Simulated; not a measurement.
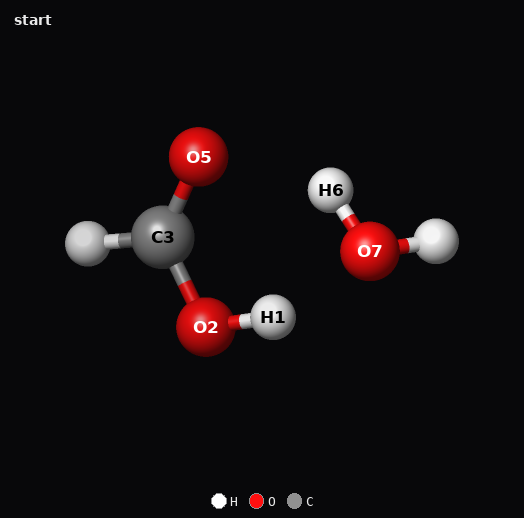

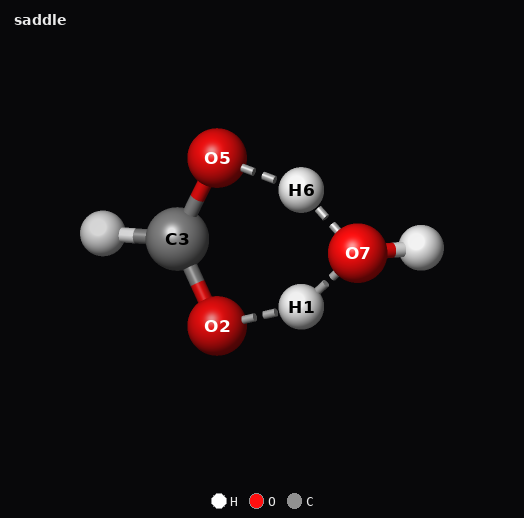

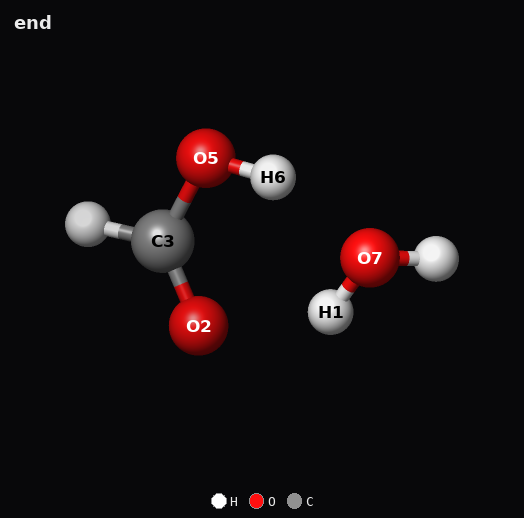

A saddle point and the two end points reached downhill from it. Broken sticks mark bonds that form or break. The species is neutral and a spin singlet. Geometries: PBE0-D4/def2-TZVP; all other levels are single points on them, and energies count from the start as drawn. Program: an electronic-structure code. In CBS estimates cores are frozen, and CCSD(T) − MP2 is taken in the smaller basis.

### Which bonds form and which break from start to end?

Formed: H1–O7, O5–H6; broken: H1–O2, H6–O7. At the saddle point H1···O7 is 1.15 Å, O5···H6 is 1.29 Å, H1···O2 is 1.29 Å, H6···O7 is 1.15 Å.

Give the electronic barrier and the reaction energy from start to end in eV (no zero-point energy) with CCSD(T)/CBS (MP2 limit from def2-TZVPP and def2-QZVPP plus CCSD(T) − MP2); PBE0-D4/def2-TZVPP; ωB97X-V/def2-TZVPP; RHF-MP2 (frozen core)/def2-QZVPP; BLYP-D4/def2-TZVPP; B3LYP-D4/def2-TZVPP.

```json
{"level": "CCSD(T)/CBS (MP2 limit from def2-TZVPP and def2-QZVPP plus CCSD(T) − MP2)", "barrier": "0.669", "reaction energy": "0.000"}
{"level": "PBE0-D4/def2-TZVPP", "barrier": "0.506", "reaction energy": "0.000"}
{"level": "ωB97X-V/def2-TZVPP", "barrier": "0.612", "reaction energy": "0.000"}
{"level": "RHF-MP2 (frozen core)/def2-QZVPP", "barrier": "0.592", "reaction energy": "0.000"}
{"level": "BLYP-D4/def2-TZVPP", "barrier": "0.508", "reaction energy": "0.000"}
{"level": "B3LYP-D4/def2-TZVPP", "barrier": "0.591", "reaction energy": "0.000"}
```

Wall times with 8 atoms in the input, where recorded: BLYP-D4/def2-TZVPP (3 runs), 0.95 to 1.1 s each; PBE0-D4/def2-TZVPP (3 runs), 1.2 to 1.4 s each; B3LYP-D4/def2-TZVPP (3 runs), 1.3 s each; wB97X-V/def2-TZVPP (3 runs), 3.1 to 3.6 s each; MP2/def2-QZVPP (3 runs), 8.5 to 10 s each. They ran on 2 threads (processor not recorded). Launch command: `dft run in.yaml --threads 2 --pin off --events-out ev --progress --plain --max-ram 4352MiB`. The times give a sense of scale, and aren't a controlled comparison. The program was a development build.
